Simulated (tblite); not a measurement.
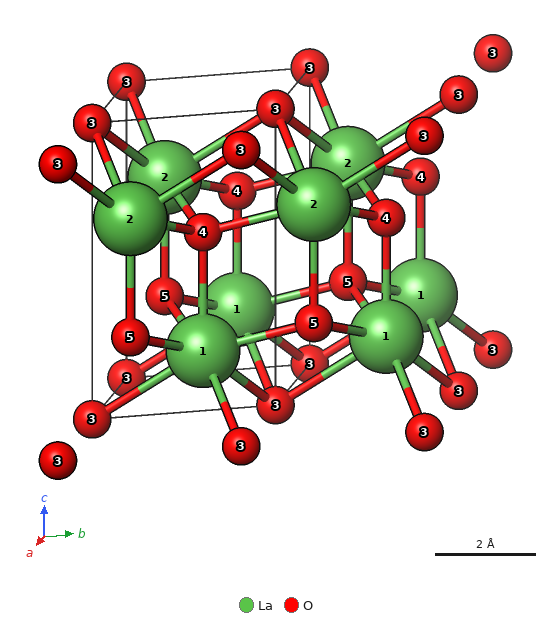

**Figure 1.** The structure as given in the input (ball-and-stick view of the cell of the calculation, repeated 2 × 2 × 1, seen slightly off an axis; atoms are numbered from 1 in the order of the input). An atom can appear more than once, as a periodic image. Near neighbours in the periodic cell (some may lie outside the picture): La has 7 O at 2.37 to 2.73 Å; O has 6 La at 2.73 Å; O has 4 La at 2.37 to 2.45 Å.

# La$_{2}$O$_{3}$: single-point calculation

- system: La$_{2}$O$_{3}$ (P-3m1, 5 atoms in the cell)
- method: GFN1-xTB tight binding on a periodic cluster of cells at the zone centre (tblite 0.8.0)

The structure was built on a prototype by a generator. The run did not end well. The geometry comes from this level: r2SCAN.

The input
```python
import json
from ase import Atoms
from ase.build import make_supercell
from ase.units import Bohr, GPa, Hartree
from tblite.interface import Calculator

atoms = Atoms(['La', 'La', 'O', 'O', 'O'],
              cell=[[3.93509303, 0.0, 0.0], [-1.96754652, 3.40789053, 0.0], [0.0, 0.0, 6.1262266]],
              scaled_positions=[[0.333333333, 0.666666667, 0.246158172], [0.666666667, 0.333333333, 0.753841828], [0.0, 0.0, 0.0], [0.333333333, 0.666666667, 0.646110782], [0.666666667, 0.333333333, 0.353889218]],
              pbc=True)
cluster = make_supercell(atoms, [[3, 0, 0], [0, 3, 0], [0, 0, 2]])
calc = Calculator('GFN1-xTB', cluster.numbers, cluster.positions / Bohr, lattice=cluster.cell[:] / Bohr, periodic=cluster.pbc)
calc.set('temperature', 0.02 / Hartree)
calc.set('max-iter', 150)
res = calc.singlepoint()
levels = res.get('orbital-energies') * Hartree
nv = round(res.get('orbital-occupations').sum() / 2)
cells = len(cluster) // len(atoms)
out = {'energy_per_cell': res.get('energy') * Hartree / cells, 'homo': levels[nv - 1], 'lumo': levels[nv],
       'stress': (-res.get('virial') * Hartree / cluster.get_volume() / GPa).tolist(), 'charges': res.get('charges')[:len(atoms)].tolist(), 'electrons': 2 * nv / cells}
json.dump(out, open('results.json', 'w'))
for key, value in out.items():
    print(key, value)
```

Launched with:
```bash
python run.py
```

The program's output
```
------------------------------------------------------------
  cycle        total energy    energy error   density error
------------------------------------------------------------
      1     -225.7025221025  -2.2516729E+02   1.3621060E+00
      2     -113.6922398965   1.1201028E+02   4.2101744E+00
      3     -247.3262941365  -1.3363405E+02   9.8277049E-01
      4     -271.5328611482  -2.4206567E+01   6.7696227E-01
      5     -255.7968638053   1.5735997E+01   7.1781635E-01
      6     -269.5293063958  -1.3732443E+01   5.3350458E-01
      7     -270.1631834654  -6.3387707E-01   5.0216421E-01
      8     -270.2736024915  -1.1041903E-01   4.9778019E-01
      9     -270.4278505821  -1.5424809E-01   4.9113051E-01
     10     -270.7732031996  -3.4535262E-01   4.7673202E-01
     11     -271.0774927276  -3.0428953E-01   4.6513414E-01
     12     -271.6915551556  -6.1406243E-01   4.4429971E-01
     13     -272.3058630415  -6.1430789E-01   4.2571031E-01
     14     -272.2544434277   5.1419614E-02   4.2719503E-01
     15     -272.9061324425  -6.5168901E-01   4.0894835E-01
     16     -273.1027578261  -1.9662538E-01   4.0377435E-01
     17     -273.6732649544  -5.7050713E-01   3.8795421E-01
     18     -278.6709220572  -4.9976571E+00   2.4421933E-01
     19     -281.2695292441  -2.5986072E+00   1.1666005E-01
     20     -276.6924771632   4.5770521E+00   3.0425405E-01
     21     -270.1045309905   6.5879462E+00   4.7859409E-01
     22     -133.0225705176   1.3708196E+02   2.4872747E+00
     23     -226.9086862985  -9.3886116E+01   1.2216610E+00
     24     -265.6211367945  -3.8712450E+01   6.7068730E-01
     25     -266.9683641482  -1.3472274E+00   6.0067984E-01
     26     -268.1077156387  -1.1393515E+00   5.5561728E-01
     27     -269.8664328877  -1.7587172E+00   4.8469599E-01
     28     -274.8570714026  -4.9906385E+00   3.4484424E-01
     29     -278.1786654732  -3.3215941E+00   2.4804892E-01
     30     -272.5804706331   5.5981948E+00   4.0178300E-01
     31     -250.7455771548   2.1834893E+01   8.4273290E-01
     32     -276.0969780736  -2.5351401E+01   3.1153955E-01
     33     -151.5969419571   1.2450004E+02   3.4442750E+00
     34     -165.9027722819  -1.4305830E+01   1.9906467E+00
     35     -267.2314330380  -1.0132866E+02   5.7087315E-01
     36     -268.5119592994  -1.2805263E+00   5.1369002E-01
     37     -272.6567523828  -4.1447931E+00   3.9643558E-01
     38     -273.0805153690  -4.2376299E-01   3.8682226E-01
     39     -272.1025373157   9.7797805E-01   4.1011765E-01
     40     -271.7807162164   3.2182110E-01   4.1777499E-01
     41     -272.5295655449  -7.4884933E-01   3.9985652E-01
     42     -273.4146297802  -8.8506424E-01   3.7890688E-01
     43     -273.2291730073   1.8545677E-01   3.8309702E-01
     44     -273.5419254859  -3.1275248E-01   3.7567162E-01
     45     -273.5945760579  -5.2650572E-02   3.7438520E-01
     46     -273.6904127623  -9.5836704E-02   3.7209618E-01
     47     -273.6243038005   6.6108962E-02   3.7375462E-01
     48     -274.8349294923  -1.2106257E+00   3.4419704E-01
     49     -273.6541101174   1.1808194E+00   3.7134907E-01
     50     -264.9101874627   8.7439227E+00   6.0219679E-01
     51     -272.4762784605  -7.5660910E+00   3.9931223E-01
     52     -211.5560253722   6.0920253E+01   3.7231261E+00
     53     -239.9625403974  -2.8406515E+01   3.0084906E+00
     54     -342.0804388578  -1.0211790E+02   3.9154781E+00
     55     -246.6717354053   9.5408703E+01   4.4371865E+00
     56     -237.8710051070   8.8007303E+00   4.4303691E+00
     57     -352.1997564535  -1.1432875E+02   1.8163365E+00
     58     -265.1670311538   8.7032725E+01   6.4685671E-01
     59     -266.9526037084  -1.7855726E+00   6.2439429E-01
     60     -264.9672409765   1.9853627E+00   6.8178671E-01
     61     -262.7581508737   2.2090901E+00   7.5628363E-01
     62     -263.4093221747  -6.5117130E-01   7.2862546E-01
     63     -265.4313374162  -2.0220152E+00   6.4489225E-01
     64     -269.4555491626  -4.0242117E+00   4.8880590E-01
     65     -271.0869767662  -1.6314276E+00   4.3811946E-01
     66     -218.2455241905   5.2841453E+01   1.5807325E+00
     67     -224.2175195910  -5.9719954E+00   1.5536056E+00
     68     -241.3817644903  -1.7164245E+01   1.4085496E+00
     69     -272.0185122045  -3.0636748E+01   4.1435291E-01
     70     -288.3643975833  -1.6345885E+01   3.3306260E+00
     71     -232.3236422659   5.6040755E+01   3.7693683E+00
     72     -258.4209348938  -2.6097293E+01   3.8892958E+00
     73     -248.8955990487   9.5253358E+00   3.8734341E+00
     74     -195.5875132812   5.3308086E+01   4.2872188E+00
     75     -230.4693964228  -3.4881883E+01   4.2332165E+00
     76     -352.6172653271  -1.2214787E+02   2.0744739E+00
     77     -268.4496756167   8.4167590E+01   5.5295102E-01
     78     -264.5234380351   3.9262376E+00   6.9905764E-01
     79     -265.2874771126  -7.6403908E-01   6.4415099E-01
     80     -267.8185957910  -2.5311187E+00   5.4587502E-01
     81     -269.7333681151  -1.9147723E+00   4.7820132E-01
     82     -271.7434328324  -2.0100647E+00   4.2156954E-01
     83     -242.4805526797   2.9262880E+01   1.5579222E+00
     84     -238.4662153845   4.0143373E+00   1.4392242E+00
     85     -270.0250204507  -3.1558805E+01   4.7266599E-01
     86     -281.1385521363  -1.1113532E+01   1.1019976E-01
     87     -232.5872157314   4.8551336E+01   3.3709093E+00
     88     -295.3947526473  -6.2807537E+01   3.3918512E+00
     89     -285.1787341763   1.0216018E+01   2.2554186E+00
     90     -267.4117798537   1.7766954E+01   5.7572609E-01
     91     -271.3415991174  -3.9298193E+00   4.3689047E-01
     92     -267.0460953140   4.2955038E+00   6.5955532E-01
     93     -278.7498168951  -1.1703722E+01   2.5747377E-01
     94     -281.1723365613  -2.4225197E+00   1.1965141E-01
     95     -274.2948822132   6.8774543E+00   3.5967031E-01
     96     -268.2844354893   6.0104467E+00   5.8499861E-01
     97     -276.3192919886  -8.0348565E+00   3.0565345E-01
     98     -219.2018116134   5.7117480E+01   3.7535493E+00
     99     -249.6822387357  -3.0480427E+01   3.9297544E+00
    100     -303.6913647676  -5.4009126E+01   3.9769515E+00
    101     -292.5482146346   1.1143150E+01   1.3104517E+00
    102     -267.5408423771   2.5007372E+01   5.6848952E-01
    103     -267.3698981518   1.7094423E-01   5.7920521E-01
    104     -265.1235797126   2.2463184E+00   6.7061888E-01
    105     -268.6098471057  -3.4862674E+00   5.2900918E-01
    106     -269.8003716462  -1.1905245E+00   4.8603818E-01
    107     -271.6559461528  -1.8555745E+00   4.2732593E-01
    108     -240.1451114053   3.1510835E+01   2.1526470E+00
    109     -279.3361408686  -3.9191029E+01   2.0972860E-01
    110     -182.5714864638   9.6764654E+01   4.7881862E+00
    111     -255.6454266604  -7.3073940E+01   9.0747159E-01
    112     -249.7289398229   5.9164868E+00   1.1845908E+00
    113     -255.8190298666  -6.0900900E+00   9.0973105E-01
    114     -263.3041282120  -7.4850983E+00   7.1285269E-01
    115     -267.6358805310  -4.3317523E+00   5.6450855E-01
    116     -269.8668298176  -2.2309493E+00   4.8505267E-01
    117     -263.0524413269   6.8143885E+00   7.7903802E-01
    118     -272.8099975706  -9.7575562E+00   4.0067279E-01
    119     -211.5045862795   6.1305411E+01   4.2690428E+00
    120     -270.3950622977  -5.8890476E+01   4.6339300E-01
    121     -314.3692317584  -4.3974169E+01   3.3433033E+00
    122     -304.2918847621   1.0077347E+01   3.4734895E+00
    123     -231.2386589147   7.3053226E+01   4.4220620E+00
    124     -270.2542303346  -3.9015571E+01   4.1086303E+00
    125     -269.3953479681   8.5888237E-01   5.0329331E-01
    126     -272.0153158363  -2.6199679E+00   4.3322922E-01
    127     -273.2885525512  -1.2732367E+00   3.9189906E-01
    128     -251.6279193352   2.1660633E+01   3.6297841E+00
    129     -264.3867677287  -1.2758848E+01   6.9181424E-01
    130     -267.2024776742  -2.8157099E+00   6.0003799E-01
    131     -269.9269667871  -2.7244891E+00   4.8883326E-01
    132     -273.5763755441  -3.6494088E+00   3.8060124E-01
    133     -286.5924334037  -1.3016058E+01   1.6748715E+00
    134     -275.2652480585   1.1327185E+01   3.3823270E-01
    135     -273.2551692818   2.0100788E+00   8.0969113E-01
    136     -284.6014299285  -1.1346261E+01   2.8344829E+00
    137     -270.6300605684   1.3971369E+01   4.6519967E-01
    138     -211.7839644713   5.8846096E+01   4.2017440E+00
    139     -268.1049936588  -5.6321029E+01   5.7727776E-01
    140     -271.1599031440  -3.0549095E+00   4.4258523E-01
    141     -249.1129800106   2.2046923E+01   3.7940164E+00
    142     -251.5583360233  -2.4453560E+00   1.0939886E+00
    143     -261.0884830836  -9.5301471E+00   7.8099492E-01
    144     -262.1820268044  -1.0935437E+00   7.4254541E-01
    145     -265.3415299927  -3.1595032E+00   6.3691558E-01
    146     -266.7772275410  -1.4356975E+00   5.8421547E-01
    147     -270.1031762281  -3.3259487E+00   4.6760009E-01
    148     -277.4963877340  -7.3932115E+00   1.8996258E+00
    149     -267.3774634607   1.0118924E+01   5.6134129E-01
    150     -268.1481585959  -7.7069514E-01   5.4504359E-01
------------------------------------------------------------

 total:                                  13.152 sec
tblite.exceptions.TBLiteRuntimeError: SCF not converged in 150 cycles
```

Outcome

- outcome: not converged
- space group (tolerance 0.01 Å): P-3m1 (164)
- hardware: 1 thread of Arm Neoverse V2, 24 GiB of memory available, shared host
- wall time: 14 s
- peak memory: 0.14 GiB

Diagnosis

The run did not converge. Its last values are not results.
